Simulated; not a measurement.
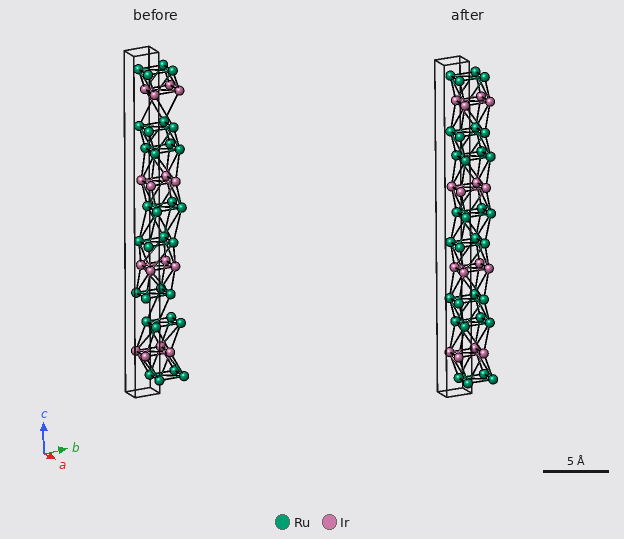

The structure of crystalline IrRu2 (a generated structure, set up in P1) (coarse preliminary run) before (left) and after (right) a relaxation, at one scale.

A ball-and-stick model of the cell of the calculation, repeated 2 × 2 × 1 with one cell outlined, seen slightly off an axis.

Theory: DFT PBE, scalar-relativistic, plane waves, PAW. (plane-wave cutoff 420 eV; k-point mesh 12 × 12 × 1; occupations gaussian; smearing width 0.2 eV; no spin polarisation; cell and atoms relaxed; force threshold 0.025 eV/Å; at most 60 steps)

Question: Describe what moved and what it gained.

Answer: The run was cut off at its time limit before the relaxation converged, so the last structure is only a point on the way. The energy falls by 400 meV per atom in 2 geometry steps. Largest force component: 5.5 eV/Å at the start, 1 eV/Å at the end. Pressure: 5.09 GPa at the start and 1.87 GPa at the end. The largest move relative to the cell is that of a Ru atom, 0.34 Å in a general direction near −b. By element the largest moves are Ru 0.34 Å, Ir 0.22 Å. The volume changes by −4.0 %, with a 2.794 → 2.736 Å (−2.1 %), b 2.720 → 2.734 Å (+0.5 %), c 26.571 → 25.889 Å (−2.6 %), α 89.3° → 90.5°, β 90.8° → 89.9°, γ 120.2° → 120.0°. Among the contacts that change: Ru–Ru 3.180 → 2.585 Å, Ir–Ru 3.128 → 2.684 Å, Ru–Ru 3.051 → 2.658 Å, Ru–Ru 3.013 → 2.629 Å. New bonds form: Ru–Ru (3.18 → 2.58 Å), Ru–Ru (3.18 → 2.60 Å). The space group stays P1 (No. 1).

The PBE cell relaxation behind this (12 atoms in its input) was stopped at its time limit after 9.7 min of wall time on one thread of Arm Neoverse V2, with a peak memory of 1.2 GiB. Command: `dft run input.yaml --threads 1 --pin off --max-ram 2560MiB --backend cpu --events-out ev --progress --plain --runs-dir out`. The host was shared with other jobs. The program was a development build.
